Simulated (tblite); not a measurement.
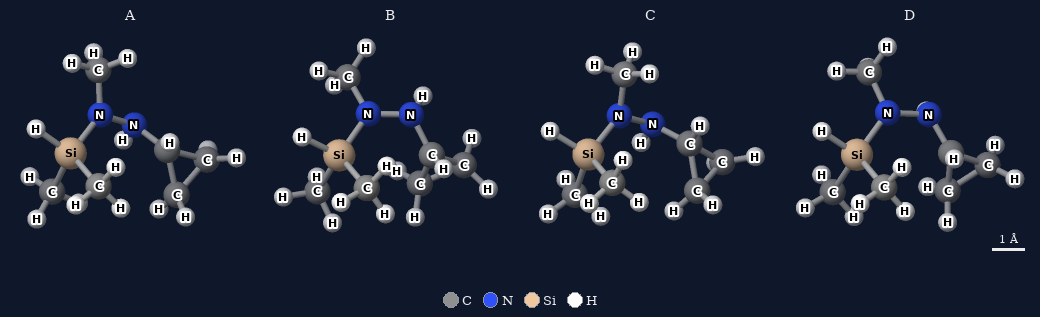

4 geometries from one relaxation of C6H16N2Si, in shuffled order. The picture is a ball-and-stick view, seen at a tilt.

Method: GFN2-xTB geometry optimisation, gas phase (tblite 0.8.0). 

> Order the frames from highest to lowest energy.

B, D, A, C. They are steps 0, 68, 105, 200, at +118.8 kJ/mol, +21.7 kJ/mol, +7.82 kJ/mol relative to the last. The energy falls by 118.8 kJ/mol in 200 geometry steps. The atom that moves furthest after the best rigid fit is an H atom (2.27 Å). By element the largest moves are H 2.27 Å, N 1.32 Å, C 0.98 Å, Si 0.39 Å. Near-neighbour distances that change, for instance: N–N 1.358 → 1.419 Å, C–H 1.123 → 1.083 Å, H–N 1.052 → 1.016 Å, C–Si 1.865 → 1.901 Å. Bond angles that change, for instance: N–C–H 119.9° → 110.8°, N–C–C 114.5° → 123.4°, C–C–H 108.8° → 117.7°. Groups turn about N–N by about 105°, C–N by about 65°, C–N by about 45°.
